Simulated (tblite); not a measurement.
**Geometry relaxation, with input and output: C5H12Si**

System: C5H12Si.
Method: GFN2-xTB geometry optimisation, gas phase (tblite 0.8.0).

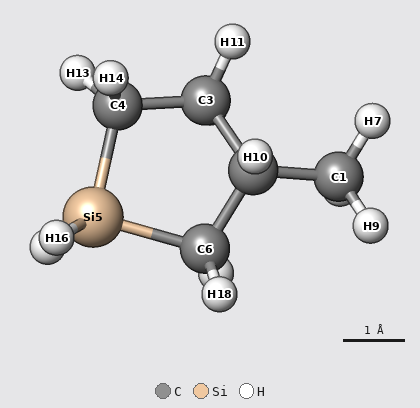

Figure 1. The structure as given in the input (ball-and-stick view, seen at a tilt; atoms are numbered from 1 in the order of the input).

## Summary

```csv
quantity,value
outcome,converged
total energy,−504.8547 eV
hardware,"1 CPU thread, shared host"
peak memory,0.18 GiB
```

## The input
```
{"job": {"xc": "GFN2-xTB", "basis": "xTB", "kind": "relax"}, "charge": 0, "multiplicity": 1}
C     -2.089500    -0.006500    -0.670700
C     -0.775900     0.313500    -0.000600
C     -0.196500    -0.922300     0.761400
C      1.204300    -0.550900     1.256700
Si     1.981400     0.497300    -0.120600
C      0.295100     0.761800    -1.016700
H     -2.846000    -0.307100     0.064300
H     -1.986600    -0.808100    -1.396000
H     -2.475900     0.875000    -1.192800
H     -0.939300     1.115000     0.741400
H     -0.853800    -1.209200     1.593500
H     -0.152300    -1.783400     0.080700
H      1.792500    -1.451100     1.487700
H      1.141500     0.049000     2.170600
H      2.913500    -0.277300    -0.972200
H      2.536500     1.769700     0.416300
H      0.281500     0.138700    -1.908800
H      0.160700     1.802200    -1.305900
```

The first line tells a small driver script what to run in tblite; the rest is the geometry in Å.

Launched with:
```bash
OMP_NUM_THREADS=1 python <driver script> task.json out
```

## Log
```
step      E/eV     max force
  0    -504.78440    0.879
  1    -504.81710    0.324
  2    -504.83032    0.249
  3    -504.83832    0.210
  4    -504.84258    0.175
  5    -504.84541    0.128
  6    -504.84840    0.150
  7    -504.85096    0.120
  8    -504.85230    0.082
  9    -504.85281    0.071
 10    -504.85312    0.062
 11    -504.85343    0.043
 12    -504.85369    0.043
 13    -504.85385    0.027
 14    -504.85394    0.022
 15    -504.85402    0.021
 16    -504.85410    0.023
 17    -504.85417    0.019
 18    -504.85422    0.016
 19    -504.85425    0.015
 20    -504.85429    0.015
 21    -504.85433    0.014
 22    -504.85437    0.013
 23    -504.85439    0.011
 24    -504.85441    0.011
 25    -504.85443    0.010
 26    -504.85445    0.010
 27    -504.85447    0.011
 28    -504.85448    0.009
 29    -504.85450    0.009
 30    -504.85452    0.011
 31    -504.85454    0.013
 32    -504.85457    0.012
 33    -504.85459    0.010
 34    -504.85460    0.009
 35    -504.85461    0.009
 36    -504.85463    0.009
 37    -504.85464    0.007
 38    -504.85465    0.008
 39    -504.85466    0.008
 40    -504.85467    0.009
 41    -504.85467    0.007
 42    -504.85468    0.005
 43    -504.85468    0.005
 44    -504.85469    0.007
 45    -504.85470    0.006
 46    -504.85470    0.004
 47    -504.85470    0.004
 48    -504.85471    0.004
 49    -504.85471    0.004
 50    -504.85471    0.002
```

## Trajectory as extended XYZ (Å, eV, eV/Å), 6 of the 12 frames kept, from step=0 to step=50
```
18
Properties=species:S:1:pos:R:3:forces:R:3 step=0 energy=-504.78440
C    -2.0895   -0.0065   -0.6707   -0.6700   0.1600  -0.0310
C    -0.7759    0.3135   -0.0006    0.6570  -0.4960   0.3090
C    -0.1965   -0.9223    0.7614   -0.2760   0.4750  -0.1650
C     1.2043   -0.5509    1.2567    0.1920  -0.3240   0.1340
Si    1.9814    0.4973   -0.1206   -0.1790   0.2370  -0.2690
C     0.2951    0.7618   -1.0167    0.5200   0.0350   0.6290
H    -2.8460   -0.3071    0.0643    0.1810   0.0260  -0.1240
H    -1.9866   -0.8081   -1.3960    0.0760  -0.0640  -0.0290
H    -2.4759    0.8750   -1.1928    0.0720  -0.1340   0.0510
H    -0.9393    1.1150    0.7414    0.1330  -0.1800  -0.2340
H    -0.8538   -1.2092    1.5935    0.1020   0.1200  -0.1420
H    -0.1523   -1.7834    0.0807    0.0750   0.2600   0.0530
H     1.7925   -1.4511    1.4877   -0.2510   0.2630   0.0650
H     1.1415    0.0490    2.1706   -0.0730  -0.2180  -0.0580
H     2.9135   -0.2773   -0.9722   -0.0730   0.2350   0.1950
H     2.5365    1.7697    0.4163   -0.0270  -0.3610  -0.2070
H     0.2815    0.1387   -1.9088   -0.2670   0.0590  -0.0320
H     0.1607    1.8022   -1.3059   -0.1930  -0.0930  -0.1440
18
Properties=species:S:1:pos:R:3:forces:R:3 step=9 energy=-504.85281
C    -2.0911   -0.0068   -0.6721    0.0070   0.0100   0.0220
C    -0.7591    0.3018    0.0032    0.0090   0.0100   0.0020
C    -0.1952   -0.9060    0.7551    0.0000   0.0000   0.0140
C     1.2058   -0.5592    1.2647   -0.0060   0.0170  -0.0140
Si    1.9691    0.4971   -0.1234    0.0200   0.0230  -0.0210
C     0.3018    0.7622   -1.0036    0.0210  -0.0040  -0.0100
H    -2.8323   -0.3093    0.0643   -0.0220  -0.0150   0.0130
H    -1.9799   -0.8123   -1.3970    0.0260   0.0150   0.0240
H    -2.4653    0.8726   -1.1922   -0.0050   0.0040  -0.0120
H    -0.9126    1.1076    0.7305   -0.0190   0.0020   0.0020
H    -0.8528   -1.1834    1.5818   -0.0280  -0.0590  -0.0280
H    -0.1338   -1.7531    0.0671   -0.0150   0.0090   0.0220
H     1.7667   -1.4597    1.5085   -0.0160   0.0020   0.0010
H     1.1264    0.0213    2.1848   -0.0020  -0.0090   0.0060
H     2.9291   -0.2383   -0.9517    0.0130   0.0110   0.0080
H     2.5604    1.7385    0.3843    0.0190   0.0000  -0.0160
H     0.2387    0.1443   -1.9009   -0.0050   0.0020  -0.0010
H     0.1153    1.7890   -1.3151    0.0020  -0.0160  -0.0120
18
Properties=species:S:1:pos:R:3:forces:R:3 step=18 energy=-504.85422
C    -2.0914   -0.0047   -0.6680    0.0040   0.0020   0.0060
C    -0.7603    0.3050    0.0066    0.0060   0.0080  -0.0060
C    -0.1983   -0.9059    0.7547    0.0100   0.0020   0.0000
C     1.2019   -0.5573    1.2650    0.0110   0.0050  -0.0040
Si    1.9701    0.4987   -0.1237    0.0040   0.0020  -0.0030
C     0.3015    0.7608   -1.0028    0.0040   0.0020  -0.0090
H    -2.8342   -0.3100    0.0665   -0.0060  -0.0050   0.0040
H    -1.9704   -0.8113   -1.3895   -0.0100   0.0050   0.0020
H    -2.4673    0.8720   -1.1917   -0.0020  -0.0030  -0.0060
H    -0.9133    1.1115    0.7331   -0.0030  -0.0040   0.0060
H    -0.8600   -1.1978    1.5735   -0.0010  -0.0030  -0.0020
H    -0.1335   -1.7495    0.0631    0.0000   0.0090  -0.0100
H     1.7620   -1.4587    1.5071    0.0000  -0.0030   0.0050
H     1.1244    0.0208    2.1869   -0.0110  -0.0030  -0.0010
H     2.9375   -0.2326   -0.9479   -0.0060  -0.0020   0.0060
H     2.5711    1.7394    0.3753   -0.0030   0.0000  -0.0010
H     0.2360    0.1405   -1.8985    0.0020  -0.0140   0.0080
H     0.1155    1.7853   -1.3214    0.0010   0.0010   0.0050
18
Properties=species:S:1:pos:R:3:forces:R:3 step=31 energy=-504.85454
C    -2.0926   -0.0024   -0.6645   -0.0040   0.0020   0.0020
C    -0.7594    0.3072    0.0068   -0.0030  -0.0070   0.0050
C    -0.1956   -0.9063    0.7496   -0.0040   0.0040  -0.0040
C     1.2019   -0.5556    1.2657   -0.0100  -0.0070   0.0030
Si    1.9712    0.5006   -0.1218   -0.0090   0.0030  -0.0020
C     0.3029    0.7601   -1.0033   -0.0060  -0.0050   0.0020
H    -2.8338   -0.3061    0.0726    0.0020   0.0010   0.0000
H    -1.9754   -0.8106   -1.3848   -0.0030   0.0050   0.0020
H    -2.4702    0.8730   -1.1894    0.0040  -0.0010   0.0000
H    -0.9124    1.1119    0.7353    0.0080  -0.0030  -0.0010
H    -0.8584   -1.2072    1.5648    0.0050   0.0000  -0.0120
H    -0.1265   -1.7429    0.0495    0.0030   0.0030   0.0100
H     1.7610   -1.4568    1.5110    0.0060   0.0020   0.0000
H     1.1170    0.0214    2.1876   -0.0010   0.0040  -0.0020
H     2.9366   -0.2369   -0.9421    0.0040   0.0010  -0.0010
H     2.5706    1.7431    0.3736    0.0000   0.0000   0.0010
H     0.2382    0.1317   -1.8932    0.0040  -0.0030  -0.0070
H     0.1159    1.7821   -1.3290    0.0030   0.0010   0.0040
18
Properties=species:S:1:pos:R:3:forces:R:3 step=40 energy=-504.85467
C    -2.0942    0.0000   -0.6619    0.0010   0.0000  -0.0010
C    -0.7584    0.3055    0.0056    0.0020  -0.0030   0.0010
C    -0.1942   -0.9086    0.7465   -0.0030   0.0010  -0.0010
C     1.2005   -0.5541    1.2669   -0.0060  -0.0060   0.0020
Si    1.9700    0.5014   -0.1209   -0.0020   0.0020  -0.0040
C     0.3029    0.7573   -1.0057    0.0010   0.0010   0.0010
H    -2.8342   -0.3015    0.0774    0.0010   0.0040  -0.0020
H    -1.9815   -0.8086   -1.3823   -0.0010   0.0000   0.0000
H    -2.4698    0.8762   -1.1866   -0.0010   0.0010   0.0030
H    -0.9061    1.1103    0.7353   -0.0020  -0.0040  -0.0010
H    -0.8593   -1.2136    1.5579    0.0060  -0.0010  -0.0020
H    -0.1191   -1.7433    0.0449   -0.0030   0.0010   0.0040
H     1.7623   -1.4529    1.5143    0.0020  -0.0020   0.0030
H     1.1118    0.0240    2.1876   -0.0020   0.0030  -0.0010
H     2.9368   -0.2371   -0.9385    0.0060   0.0010  -0.0020
H     2.5680    1.7443    0.3748    0.0000   0.0020   0.0000
H     0.2402    0.1281   -1.8953   -0.0010  -0.0010   0.0010
H     0.1156    1.7791   -1.3317    0.0010   0.0010  -0.0010
18
Properties=species:S:1:pos:R:3:forces:R:3 step=50 energy=-504.85471
C    -2.0948    0.0013   -0.6611    0.0000   0.0000   0.0000
C    -0.7579    0.3040    0.0053    0.0000   0.0010  -0.0010
C    -0.1937   -0.9106    0.7452   -0.0010   0.0010   0.0000
C     1.2001   -0.5543    1.2667   -0.0010  -0.0010   0.0000
Si    1.9703    0.5012   -0.1211    0.0000   0.0010  -0.0010
C     0.3033    0.7559   -1.0064    0.0010   0.0000   0.0000
H    -2.8348   -0.2981    0.0789   -0.0010   0.0000   0.0000
H    -1.9851   -0.8074   -1.3819    0.0000   0.0000   0.0000
H    -2.4692    0.8787   -1.1848    0.0010   0.0010   0.0000
H    -0.9047    1.1081    0.7359    0.0010  -0.0010   0.0000
H    -0.8582   -1.2166    1.5565    0.0000  -0.0010   0.0000
H    -0.1182   -1.7452    0.0436    0.0000   0.0010   0.0000
H     1.7627   -1.4516    1.5176    0.0000  -0.0020  -0.0010
H     1.1084    0.0261    2.1857    0.0010   0.0010   0.0000
H     2.9405   -0.2345   -0.9376    0.0010   0.0000   0.0000
H     2.5660    1.7454    0.3744   -0.0010   0.0010   0.0010
H     0.2404    0.1262   -1.8957    0.0000  -0.0010   0.0010
H     0.1161    1.7776   -1.3329   -0.0010  -0.0010   0.0000
```

Time and hardware: the GFN2-xTB geometry optimisation behind this (18 atoms in its input) took 0.36 s of wall time on one thread of AMD EPYC 7B13. The machine was shared with other jobs.
